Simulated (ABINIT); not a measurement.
# Run report: MgB, phonons q calculation (part 1 of 2)

The run: phonons q calculation of MgB (Pm-3m, 2 atoms in the cell). Method and program: Kohn-Sham DFT of a periodic cell, PBEsol, JTH PAW PBE v2.0, no spin polarisation (ABINIT 10.8.3).

The structure was built on a prototype by a generator; it need not be a known phase.

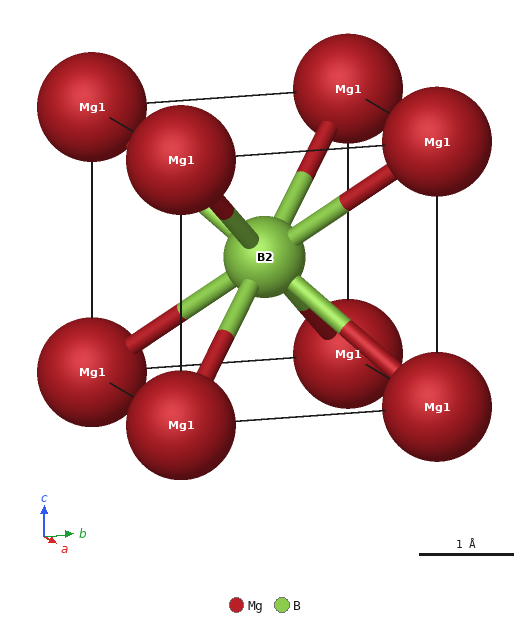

Fig. 1: The input geometry (ball-and-stick view of the cell of the calculation, seen slightly off an axis; atoms are numbered from 1 in the order of the input). An atom can appear more than once, as a periodic image. Near neighbours in the periodic cell (some may lie outside the picture): Mg has 8 B at 2.51 Å; B has 8 Mg at 2.51 Å.

Input:
```
ndtset 2

pp_dirpath "./"
pseudos "Mg.GGA_PBE-JTH.xml, B.GGA_PBE-JTH.xml"

acell 3*1.0
rprim
     5.4710405897     0.0000000000     0.0000000000
     0.0000000000     5.4710405897     0.0000000000
     0.0000000000     0.0000000000     5.4710405897
ntypat 2
znucl 12 5
natom 2
typat 1 2
xred
            0.0            0.0            0.0
            1/2            1/2            1/2

ecut 14.0
pawecutdg 28.0
pawxcdev 0

ngkpt 8 8 8
nshiftk 1
shiftk 0.0 0.0 0.0

ixc -116133

nband 15
occopt 3
tsmear 0.00183747

nstep 80
npulayit 20

prteig 0
prtebands 0
prtwf 0
prtden 0
prtpot 0

kptopt1 1
tolvrs1 1.0e-11
prtwf1 1
tolwfr1 1.0e-14
nbdbuf1 4
nline1 6

rfphon2 1
rfatpol2 1 2
rfdir2 1 1 1
getwfk2 1
kptopt2 3
nqpt2 1
qpt2 0.0 1/2 0.0
tolvrs2 1.0e-5
```

Run on 1 thread of Intel Xeon (Granite Rapids), 32 GiB of memory available, shared host.

Command:
```bash
abinit run.abi > log 2>&1
```

The program's output:
```
.Version 10.8.3 of ABINIT
 DATASET    1 : space group Pm -3 m (#221); Bravais cP (primitive cubic)
================================================================================
 Values of the parameters that define the memory need for DATASET  1.
     intxc =       0    ionmov =       0      iscf =      17    lmnmax =       8
     lnmax =       4     mgfft =      20  mpssoang =       2    mqgrid =    3001
     natom =       2  nloc_mem =       2    nspden =       1   nspinor =       1
    nsppol =       1      nsym =      48    n1xccc =       1    ntypat =       2
    occopt =       3   xclevel =       2
       mpw =         421          nfft =        8000          nkpt =          35
 PAW method is used; the additional fine FFT grid is defined by:
   mgfftf=        30    nfftf =     27000
================================================================================
================================================================================

 DATASET    2 : space group Pm -3 m (#221); Bravais cP (primitive cubic)
================================================================================
 Values of the parameters that define the memory need for DATASET  2 (RF).
     intxc =       0      iscf =       7    lmnmax =       8     lnmax =       4
     mgfft =      20  mpssoang =       2    mqgrid =    3001     natom =       2
  nloc_mem =       2    nspden =       1   nspinor =       1    nsppol =       1
      nsym =      48    n1xccc =       1    ntypat =       2    occopt =       3
   xclevel =       2
      nfft =        8000          nkpt =         512
================================================================================
================================================================================

--------------------------------------------------------------------------------
------------- Echo of variables that govern the present computation ------------
--------------------------------------------------------------------------------
 -outvars: echo values of preprocessed input variables --------
            acell      1.0000000000E+00  1.0000000000E+00  1.0000000000E+00 Bohr
              amu      2.43050000E+01  1.08110000E+01
             ecut      1.40000000E+01 Hartree
           getwfk1          0
           getwfk2          1
             iscf1         17
             iscf2          7
                       outvar_i_n : Printing only first  50 k-points.
              ixc     -116133
           jdtset        1    2
                       outvar_i_n : Printing only first  50 k-points.
           kptopt1          1
           kptopt2          3
         kptrlatt        8    0    0      0    8    0      0    0    8
          kptrlen      4.37683247E+01
            natom           2
            nband1         15
            nband2         15
           nbdbuf1          4
           nbdbuf2          2
           ndtset           2
            ngfft          20      20      20
          ngfftdg          30      30      30
             nkpt1         35
             nkpt2        512
            nline1          6
            nline2          4
         npulayit          20
             nqpt1          0
             nqpt2          1
            nstep          80
             nsym          48
           ntypat           2
                       prtocc : prtvol=0, do not print more k-points.
           occopt           3
        optdriver1          0
        optdriver2          1
        pawecutdg      2.80000000E+01 Hartree
         pawxcdev           0
           prtden           0
        prtebands           0
           prteig           0
            prtwf1          1
            prtwf2          0
              qpt1     0.00000000E+00  0.00000000E+00  0.00000000E+00
              qpt2     0.00000000E+00  5.00000000E-01  0.00000000E+00
           rfphon1          0
           rfphon2          1
            rprim      5.4710405897E+00  0.0000000000E+00  0.0000000000E+00
                       0.0000000000E+00  5.4710405897E+00  0.0000000000E+00
                       0.0000000000E+00  0.0000000000E+00  5.4710405897E+00
          spgroup         221
           tolvrs1     1.00000000E-11
           tolvrs2     1.00000000E-05
           tolwfr1     1.00000000E-14
           tolwfr2     0.00000000E+00
           tsmear      1.83747000E-03 Hartree
            typat      1  2
           useylm           1
                       outvars : Printing only first  50 k-points.
           xangst      0.0000000000E+00  0.0000000000E+00  0.0000000000E+00
                       1.4475749990E+00  1.4475749990E+00  1.4475749990E+00
            xcart      0.0000000000E+00  0.0000000000E+00  0.0000000000E+00
                       2.7355202949E+00  2.7355202949E+00  2.7355202949E+00
             xred      0.0000000000E+00  0.0000000000E+00  0.0000000000E+00
                       5.0000000000E-01  5.0000000000E-01  5.0000000000E-01
            znucl       12.00000    5.00000

================================================================================

 chkinp: Checking input parameters for consistency, jdtset=   1.

 chkinp: Checking input parameters for consistency, jdtset=   2.

================================================================================
== DATASET  1 ==================================================================

--- !DatasetInfo
iteration_state: {dtset: 1, }
dimensions: {natom: 2, nkpt: 35, mband: 15, nsppol: 1, nspinor: 1, nspden: 1, mpw: 421, }
cutoff_energies: {ecut:  14.0, pawecutdg:  28.0, }
electrons: {nelect:   1.30000000E+01, charge:   0.00000000E+00, occopt:   3.00000000E+00, tsmear:   1.83747000E-03, }
meta: {optdriver: 0, ionmov: 0, optcell: 0, iscf: 17, paral_kgb: 0, }
...

 Real(R)+Recip(G) space primitive vectors, cartesian coordinates (Bohr,Bohr^-1):
 R(1)=  5.4710406  0.0000000  0.0000000  G(1)=  0.1827806  0.0000000  0.0000000
 R(2)=  0.0000000  5.4710406  0.0000000  G(2)=  0.0000000  0.1827806  0.0000000
 R(3)=  0.0000000  0.0000000  5.4710406  G(3)=  0.0000000  0.0000000  0.1827806
 Unit cell volume ucvol=  1.6376075E+02 bohr^3
 Angles (23,13,12)=  9.00000000E+01  9.00000000E+01  9.00000000E+01 degrees

 Coarse grid specifications (used for wave-functions):

 getcut: wavevector=  0.0000  0.0000  0.0000  ngfft=  20  20  20
         ecut(hartree)=     14.000   => boxcut(ratio)=   2.17036

 Fine grid specifications (used for densities):

 getcut: wavevector=  0.0000  0.0000  0.0000  ngfft=  30  30  30
         ecut(hartree)=     28.000   => boxcut(ratio)=   2.30201

 getcut : COMMENT -
  Note that boxcut > 2.2 ; recall that boxcut=Gcut(box)/Gcut(sphere) = 2
  is sufficient for exact treatment of convolution.
  Such a large boxcut is a waste : you could raise ecut
  e.g. ecut=   37.094745 Hartrees makes boxcut=2

--- Pseudopotential description ------------------------------------------------
- pspini: atom type   1  psp file is ./Mg.GGA_PBE-JTH.xml
 Pseudopotential format is: paw10
 basis_size (lnmax)=  4 (lmn_size=  8), orbitals=   0   0   1   1
 Spheres core radius: rc_sph= 1.90157919
 Shapefunction is SIN type: shapef(r)=[sin(pi*r/rshp)/(pi*r/rshp)]**2
 Radius for shape functions =  1.70710089
 Compensation charge density is not taken into account in XC energy/potential

- pspini: atom type   2  psp file is ./B.GGA_PBE-JTH.xml
 Pseudopotential format is: paw10
 basis_size (lnmax)=  4 (lmn_size=  8), orbitals=   0   0   1   1
 Spheres core radius: rc_sph= 1.70616958
 Shapefunction is SIN type: shapef(r)=[sin(pi*r/rshp)/(pi*r/rshp)]**2
 Radius for shape functions =  1.40269776
 Compensation charge density is not taken into account in XC energy/potential

   2.05336188E+02                                ecore*ucvol(ha*bohr**3)
--------------------------------------------------------------------------------

================================================================================

--- !BeginCycle
iteration_state: {dtset: 1, }
solver: {iscf: 17, nstep: 80, nline: 6, wfoptalg: 10, }
tolerances: {tolwfr: 1.00E-14, tolvrs: 1.00E-11, }
...

     iter   Etot(hartree)      deltaE(h)  residm     nres2
 ETOT  1  -64.980987919734    -6.498E+01 6.045E+00 2.487E+00
 ETOT  2  -66.256496227855    -1.276E+00 1.024E-03 1.345E+00
 ETOT  3  -66.234914861179     2.158E-02 9.042E-03 2.272E-01
 ETOT  4  -66.231030779768     3.884E-03 3.308E-03 2.829E-03
 ETOT  5  -66.231102733362    -7.195E-05 1.507E-05 1.145E-04
 ETOT  6  -66.231103247037    -5.137E-07 2.418E-07 1.523E-05
 ETOT  7  -66.231103341943    -9.491E-08 1.225E-08 4.212E-06
 ETOT  8  -66.231103262210     7.973E-08 5.437E-08 1.010E-07
 ETOT  9  -66.231103260392     1.818E-09 1.847E-09 1.652E-09
 ETOT 10  -66.231103260471    -7.925E-11 2.388E-12 3.038E-10
 ETOT 11  -66.231103260475    -4.249E-12 1.044E-12 2.737E-10
 ETOT 12  -66.231103260469     6.267E-12 4.215E-12 9.672E-12
 ETOT 13  -66.231103260469     2.558E-13 9.995E-15 3.856E-12

 At SCF step   13  max residual=  1.00E-14 < tolwfr=  1.00E-14 AND nres2   =  3.86E-12 < tolvrs=  1.00E-11 =>converged.

 Cartesian components of stress tensor (hartree/bohr^3)
  sigma(1 1)=  7.09287558E-05  sigma(3 2)=  0.00000000E+00
  sigma(2 2)=  7.09287558E-05  sigma(3 1)=  0.00000000E+00
  sigma(3 3)=  7.09287558E-05  sigma(2 1)=  0.00000000E+00

--- !ResultsGS
iteration_state: {dtset: 1, }
comment   : Summary of ground state results
lattice_vectors:
- [  5.4710406,   0.0000000,   0.0000000, ]
- [  0.0000000,   5.4710406,   0.0000000, ]
- [  0.0000000,   0.0000000,   5.4710406, ]
lattice_lengths: [   5.47104,    5.47104,    5.47104, ]
lattice_angles: [ 90.000,  90.000,  90.000, ] # degrees, (23, 13, 12)
lattice_volume:   1.6376075E+02
convergence: {deltae:  2.558E-13, res2:  3.856E-12, residm:  9.995E-15, diffor: null, }
etotal    :  -6.62311033E+01
entropy   :   0.00000000E+00
fermie    :   2.36250422E-01
cartesian_stress_tensor: # hartree/bohr^3
- [  7.09287558E-05,   0.00000000E+00,   0.00000000E+00, ]
- [  0.00000000E+00,   7.09287558E-05,   0.00000000E+00, ]
- [  0.00000000E+00,   0.00000000E+00,   7.09287558E-05, ]
pressure_GPa:  -2.0868E+00
xred      :
- [  0.0000E+00,   0.0000E+00,   0.0000E+00, Mg]
- [  5.0000E-01,   5.0000E-01,   5.0000E-01,  B]
cartesian_forces: # hartree/bohr
- [ -0.00000000E+00,  -0.00000000E+00,  -0.00000000E+00, ]
- [ -0.00000000E+00,  -0.00000000E+00,  -0.00000000E+00, ]
force_length_stats: {min:   0.00000000E+00, max:   0.00000000E+00, mean:   0.00000000E+00, }
...

 Integrated electronic density in atomic spheres:
 ------------------------------------------------
 Atom  Sphere_radius  Integrated_density
    1        1.90158          8.27073893
    2        1.70617          1.48717890

================================================================================

 ----iterations are completed or convergence reached----

 Mean square residual over all n,k,spin=   44.769E-16; max=  99.952E-16
 reduced coordinates (array xred) for    2 atoms
       0.000000000000      0.000000000000      0.000000000000
       0.500000000000      0.500000000000      0.500000000000
 rms dE/dt=  0.0000E+00; max dE/dt=  0.0000E+00; dE/dt below (all hartree)
    1       0.000000000000      0.000000000000      0.000000000000
    2       0.000000000000      0.000000000000      0.000000000000

 cartesian coordinates (angstrom) at end:
    1      0.00000000000000     0.00000000000000     0.00000000000000
    2      1.44757499901522     1.44757499901522     1.44757499901522

 cartesian forces (hartree/bohr) at end:
    1     -0.00000000000000    -0.00000000000000    -0.00000000000000
    2     -0.00000000000000    -0.00000000000000    -0.00000000000000
 frms,max,avg= 0.0000000E+00 0.0000000E+00   0.000E+00  0.000E+00  0.000E+00 h/b
```

Run time: the ABINIT run behind this needed 91 s of wall time on one thread of Intel Xeon 6975P-C (Granite Rapids). The machine was shared, so the time is rough.
